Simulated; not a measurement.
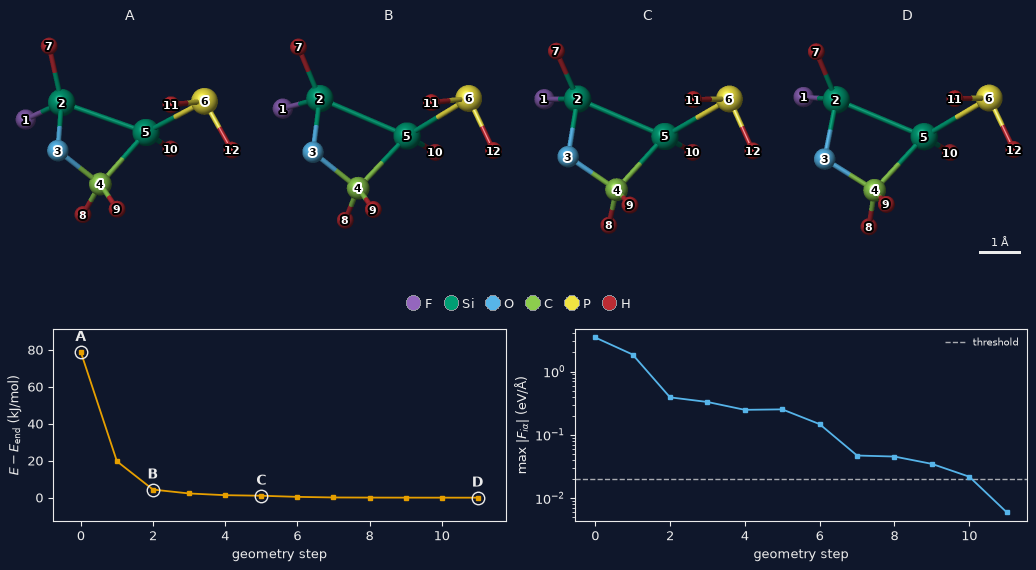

Frames of a relaxation of CH₆FOPSi₂, marked on the history of the run. Style: ball-and-stick. Shown at a tilt.

The run was meant to prepare an end point of a later path (hydrogen shift) calculation, from a guessed geometry; whether the relaxed structure still is that end point isn't judged here.

These are results of an electronic-structure code, RKS PBE/def2-SVP, not measurements. Settings: no spin polarisation; force threshold 0.02 eV/Å; at most 50 steps.

> What happens along the run?

After 11 geometry steps the energy has fallen by 78.8 kJ/mol. The largest force component goes from 3.4 to 0.006 eV/Å. The atom that moves furthest after the best rigid fit is F1 (0.60 Å). Largest moves by element: F 0.60 Å, O 0.48 Å, H 0.40 Å, P 0.22 Å, C 0.18 Å, Si 0.12 Å. Some distances before and after: Si2–Si5 2.206 → 2.344 Å, F1–Si2 1.533 → 1.642 Å, C4–Si5 1.861 → 1.956 Å, Si5–P6 2.188 → 2.282 Å. Among the angles between lasting bonds that change: Si2–O3–C4 96.8° → 106.6°, F1–Si2–H7 113.4° → 104.8°, C4–Si5–P6 111.3° → 119.4°. Among other motions, torsion angles change about O3–C4 by about 25°, Si2–Si5 by about 20°. The run took 22 s on 2 threads of Intel(R) Xeon(R) 6975P-C (Granite Rapids), on a shared host, peak memory 0.2 GiB. From step 0 to 2: F1 moves most (0.30 Å), energy −74.4 kJ/mol. From step 2 to 5: F1 moves most (0.26 Å), energy −3.33 kJ/mol. From step 5 to 11: O3 moves most (0.12 Å), energy −1.05 kJ/mol.

| step | E − E(0), kJ/mol | largest force component, eV/Å |
| --- | --- | --- |
| 0 | 0.00 | 3.4487 |
| 1 | -59.12 | 1.8550 |
| 2 | -74.44 | 0.3912 |
| 3 | -76.54 | 0.3306 |
| 4 | -77.47 | 0.2484 |
| 5 | -77.77 | 0.2526 |
| 6 | -78.38 | 0.1476 |
| 7 | -78.71 | 0.0472 |
| 8 | -78.77 | 0.0454 |
| 9 | -78.80 | 0.0348 |
| 10 | -78.81 | 0.0218 |
| 11 | -78.82 | 0.0060 |
